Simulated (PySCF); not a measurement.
```xyz
5
charge 0, multiplicity 1
Si   -0.7793   -0.0196   -0.7369
H     0.4854    0.5147   -1.2914
H    -0.6251   -1.4498   -0.3853
H    -1.1932    0.7620    0.4508
Cl   -2.2414    0.1463   -2.1692
```

Describe the molecule in this file.

It has 5 atoms: 1 chlorine, 3 hydrogen and 1 silicon (ClH₃Si). The point group is C3v. Coordination: 1 Si tetrahedral.

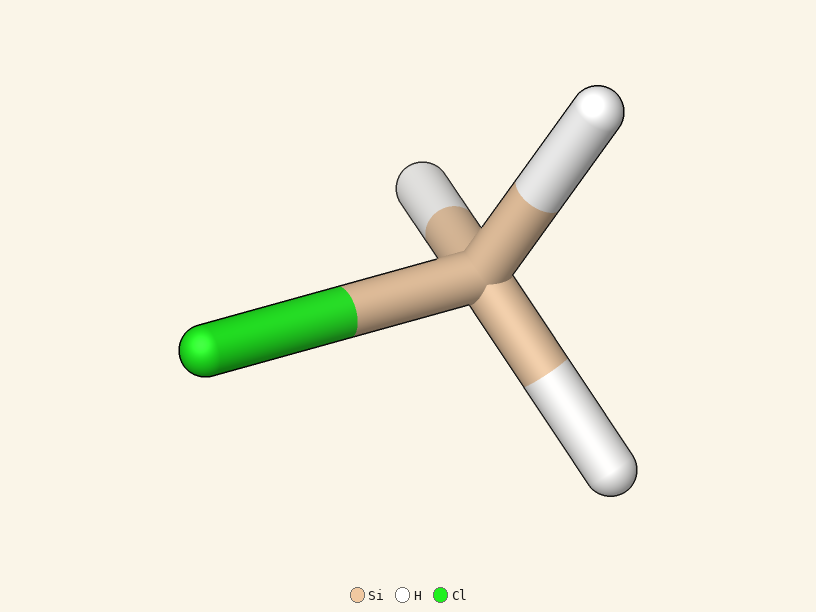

Figure made from data computed with PySCF.

The PBE0-D4/def2-TZVP vibrational analysis behind this (5 atoms in its input) took 27 s (wall time) on 4 threads of Arm Neoverse V2. The host was shared with other jobs.
